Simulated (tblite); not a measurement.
# Energy and gradient calculation of C₂H₇FSi₂ (charge +1)

C₂H₇FSi₂, charge +1, multiplicity 2, computed with GFN2-xTB, U-SCC (tblite 0.8.0).

The geometry is that of the parent species in another charge or spin state. The geometry comes from this level: GFN2-xTB.

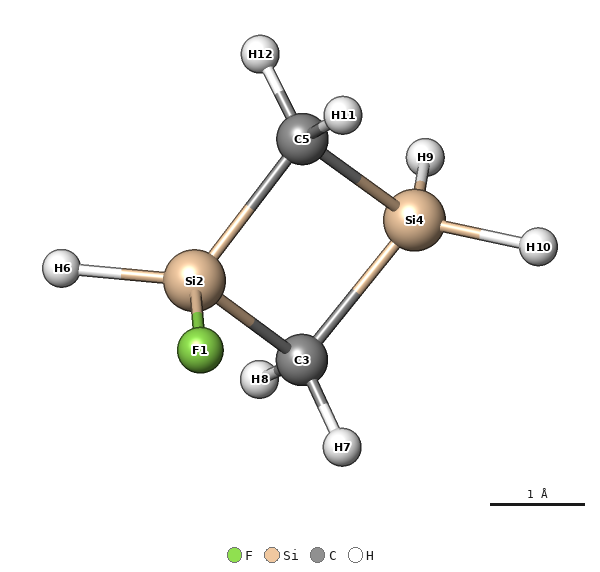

Fig. 1: The input geometry (ball-and-stick view, seen at a tilt; atoms are numbered from 1 in the order of the input). Bond lengths as drawn: C–H 1.09 Å, C–Si 1.91 to 1.92 Å, F–Si 1.62 Å and H–Si 1.45 to 1.47 Å.

### Input file (xtb_job.py)
```python
"""GFN2-xTB energy and gradient"""
import json
import numpy as np
from tblite.interface import Calculator
from tblite.interface import symbols_to_numbers

symbols = list(map(str, np.loadtxt("input.xyz", skiprows=2, usecols=0, dtype=str, ndmin=1)))
numbers = np.array(symbols_to_numbers(symbols))
positions = np.loadtxt("input.xyz", skiprows=2, usecols=(1, 2, 3), ndmin=2) / 0.52917721

calculator = Calculator("GFN2-xTB", numbers, positions, charge=1, uhf=1)
calculator.set("verbosity", 0)
calculator.set("accuracy", 0.1)
calculator.add("spin-polarization", 1.0)
result = calculator.singlepoint()

print(f"total energy: {result.get('energy') * 627.5095:.8f} kcal/mol")
eps = np.atleast_2d(result.get("orbital-energies")) * 27.211386
occ = np.atleast_2d(result.get("orbital-occupations"))
filled = occ.sum(axis=0) if eps.shape[0] == 1 else occ[0]
homo = np.nonzero(filled > 0.5)[0].max()
print("  MO   occupation   energy/eV")
for i in range(max(0, homo - 4), min(eps.shape[1], homo + 5)):
    print(f"{i + 1:4d} {filled[i]:10.4f} {eps[0, i]:12.4f}")
mu = result.get("dipole") * 2.541746
print(f"|mu|: {np.linalg.norm(mu):.4f} D, components " + " ".join(f"{c:.4f}" for c in mu))
q = result.get("charges")
g = result.get("gradient")
print("atom     charge      dE/dx        dE/dy        dE/dz   (Eh/bohr)")
for i, s in enumerate(symbols):
    print(f"{s:<2}{i + 1:<3} {q[i]:9.4f} {g[i, 0]:12.7f} {g[i, 1]:12.7f} {g[i, 2]:12.7f}")
print(f"gradient norm {np.linalg.norm(g):.6f} Eh/bohr")
out = {k: np.asarray(result.get(k)).tolist() for k in ("energy", "gradient", "charges", "dipole", "orbital-energies", "orbital-occupations")}
out.update(symbols=symbols, positions=(positions * 0.529177210903).tolist())
json.dump(out, open("results.json", "w"))
```

### File input.xyz
```
12

F     -1.843520     0.319310     1.737860
Si    -1.024890    -0.580500     0.667640
C      0.857510    -0.416690     0.932960
Si     1.063840     0.567390    -0.706910
C     -0.825030     0.341230    -0.991140
H     -1.686060    -1.871610     0.737320
H      1.136980     0.127230     1.831530
H      1.397530    -1.358840     0.961640
H      1.900150    -0.106390    -1.703410
H      1.494490     1.955780    -0.536510
H     -1.391710     1.266180    -1.060060
H     -1.079280    -0.243110    -1.870920
```

Machine: 1 thread of Intel Xeon @ 2.50GHz (Skylake/Cascade Lake), 189 GiB of memory available, shared host.

Launched with:
```bash
python xtb_job.py
```

### The program's output
```
total energy: -9774.60966185 kcal/mol
  MO   occupation   energy/eV
  11     1.0000     -17.6151
  12     1.0000     -16.8266
  13     1.0000     -16.4333
  14     1.0000     -16.3187
  15     1.0000     -16.2570
  16     0.0000     -11.1520
  17     0.0000     -10.2366
  18     0.0000     -10.1434
  19     0.0000      -9.8402
|mu|: 2.2877 D, components 1.1712 -1.2499 -1.5164
atom     charge      dE/dx        dE/dy        dE/dz   (Eh/bohr)
F 1     -0.2066   -0.0091629    0.0058337    0.0103142
Si2      0.6132    0.0160691   -0.0058313   -0.0163722
C 3     -0.2388   -0.0094225    0.0065478   -0.0112109
Si4      0.5411   -0.0137252   -0.0076330    0.0090370
C 5     -0.2388    0.0105623   -0.0025244    0.0117843
H 6      0.0768   -0.0021428    0.0003832    0.0020354
H 7      0.1077    0.0011627   -0.0007368   -0.0006134
H 8      0.0973   -0.0005547    0.0000943    0.0011419
H 9      0.0167    0.0033499    0.0050891   -0.0009307
H 10     0.0264    0.0044093   -0.0011456   -0.0043149
H 11     0.1078    0.0005454   -0.0004350   -0.0013497
H 12     0.0973   -0.0010907    0.0003578    0.0004791
gradient norm 0.041486 Eh/bohr
```

### Summary

```json
{"quantity": "outcome", "value": "converged"}
{"quantity": "total energy", "value": "−15.576831 hartree"}
{"quantity": "basis functions", "value": "37"}
{"quantity": "largest force", "value": "1.217 eV/Å"}
{"quantity": "wall time", "value": "1.9 s"}
{"quantity": "peak memory", "value": "0.067 GiB"}
```
